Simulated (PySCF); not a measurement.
**Run report: C$_{3}$H$_{8}$O, NMR shielding calculation**

- system: C$_{3}$H$_{8}$O (Ethane, methoxy-)
- method: GIAO KT2/pcSseg-1 NMR shielding, non-relativistic, IEF-PCM acetone (PySCF 2.14.0)

The geometry comes from this level: GFN2-xTB, MD frame at 12285 fs, 450 K. Figures and captions count atoms from 1; the log counts them from 0 in places.

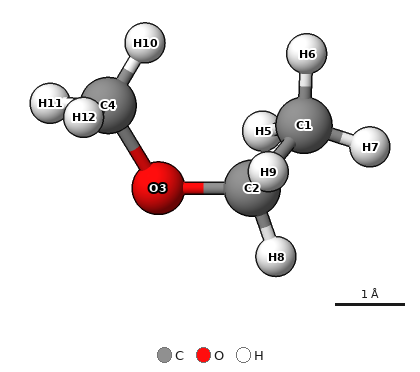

*The input geometry (ball-and-stick view, seen at a tilt; atoms are numbered from 1 in the order of the input).*

**Results in brief**

```tsv
quantity	value
outcome	converged
total energy	−197.418752 hartree
HOMO	−5.78 eV
LUMO	0.90 eV
dipole moment	1.78 D
isotropic shielding, C	122.5 to 170.7 ppm
isotropic shielding, O	283.8 ppm
isotropic shielding, H	27.3 to 32.4 ppm
hardware	1 CPU thread, shared host
wall time	5.4 s
peak memory	0.5 GiB
```

**Input**
```
{"job": {"kind": "nmr", "xc": "KT2", "basis": "pcSseg-1", "pop": false, "solvent": "acetone"}, "charge": 0, "multiplicity": 1}
C      0.519835     4.055640     3.928710
C     -0.173356     2.762255     3.625224
O     -0.621086     2.108844     4.752832
C      0.425290     1.434966     5.561659
H     -0.056913     4.428129     4.827566
H      1.519822     4.072757     4.254603
H      0.457833     4.688188     3.141858
H     -1.025063     2.976112     3.030732
H      0.476153     2.108611     3.016365
H      1.391964     1.852489     5.537193
H     -0.032790     1.499588     6.574897
H      0.527275     0.416512     5.243641
```

The first line tells a small driver script what to run in PySCF; the rest is the geometry in Å.

Launch command:
```bash
OMP_NUM_THREADS=1 python <driver script> task.json out
```

**Log**
```
coarse grid: 9304 points
cycle   1  E = -197.2800558959  dE =  2.703e-01  |g| = 6.793e-01  |ddm| = 2.808e+00
cycle   2  E = -197.0966335582  dE =  1.834e-01  |g| = 1.168e+00  |ddm| = 1.847e+00
cycle   3  E = -197.3729744512  dE = -2.763e-01  |g| = 1.538e-01  |ddm| = 1.389e+00
cycle   4  E = -197.3776147479  dE = -4.640e-03  |g| = 4.764e-02  |ddm| = 1.349e-01
cycle   5  E = -197.3781311435  dE = -5.164e-04  |g| = 7.444e-03  |ddm| = 3.758e-02
cycle   6  E = -197.3781425027  dE = -1.136e-05  |g| = 1.773e-03  |ddm| = 6.221e-03
cycle   7  E = -197.3781430684  dE = -5.657e-07  |g| = 7.827e-04  |ddm| = 1.717e-03
final grid: 87808 points
cycle   8  E = -197.4187192069  dE = -1.408e-04  |g| = 1.216e-02  |ddm| = 3.292e-02
cycle   9  E = -197.4186802389  dE =  3.897e-05  |g| = 1.796e-02  |ddm| = 2.596e-02
cycle  10  E = -197.4187508065  dE = -7.057e-05  |g| = 2.513e-03  |ddm| = 1.685e-02
cycle  11  E = -197.4187520100  dE = -1.203e-06  |g| = 3.482e-04  |ddm| = 1.710e-03
cycle  12  E = -197.4187520384  dE = -2.834e-08  |g| = 8.322e-05  |ddm| = 3.054e-04
cycle  13  E = -197.4187520397  dE = -1.338e-09  |g| = 3.450e-05  |ddm| = 8.880e-05
cycle  14  E = -197.4187520400  dE = -2.933e-10  |g| = 3.536e-06  |ddm| = 2.830e-05
```

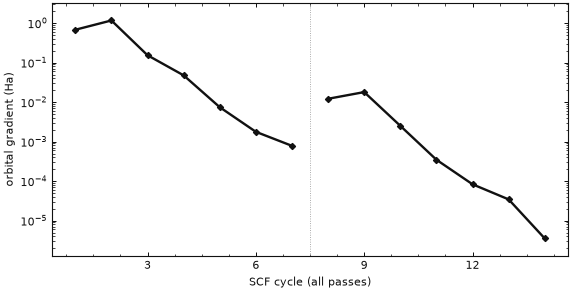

*Convergence of the self-consistent field: orbital gradient against the SCF cycle. The dotted line marks the change from a coarse to the final integration grid.*

The first 7 cycles use a coarse grid, the final grid takes over at cycle 8, and the field converges after 14 cycles in all.

```
converged SCF energy = -197.4187520400

GIAO shielding tensors (ppm)
atom      isotropic    diamagn.    paramagn.     s11        s22        s33       span
  0 C      170.667     241.323     -70.655    140.387    175.690    195.925     55.538
  1 C      122.472     252.256    -129.784     93.146    102.344    171.925     78.778
  2 O      283.803     389.375    -105.572    243.751    282.065    325.593     81.842
  3 C      124.911     242.475    -117.564     90.525     95.755    188.453     97.929
  4 H       30.094      23.314       6.780     26.918     28.548     34.815      7.897
  5 H       30.815      28.681       2.135     27.438     29.232     35.775      8.337
  6 H       32.360      30.467       1.892     28.454     29.622     39.002     10.549
  7 H       28.545      36.144      -7.599     22.953     28.603     34.077     11.124
  8 H       27.990      39.396     -11.406     23.479     27.860     32.632      9.153
  9 H       28.941      28.405       0.536     25.376     27.717     33.731      8.354
 10 H       27.309      23.668       3.641     23.098     25.193     33.637     10.540
 11 H       28.442      32.646      -4.204     24.619     26.449     34.258      9.639
```

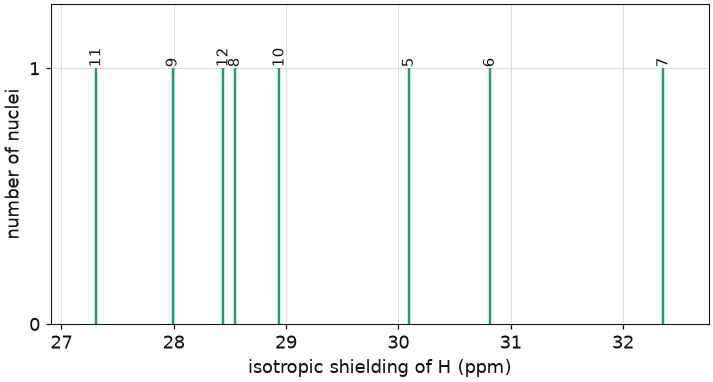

*Isotropic shieldings of the hydrogen nuclei in this fixed geometry, labelled by atom number; shielding grows to the right, so chemical shift grows to the left.*

The least shielded is H11 (27.3 ppm), the most shielded H7 (32.4 ppm).

Hardware: one thread of Arm Neoverse V1. The machine was shared with other jobs.
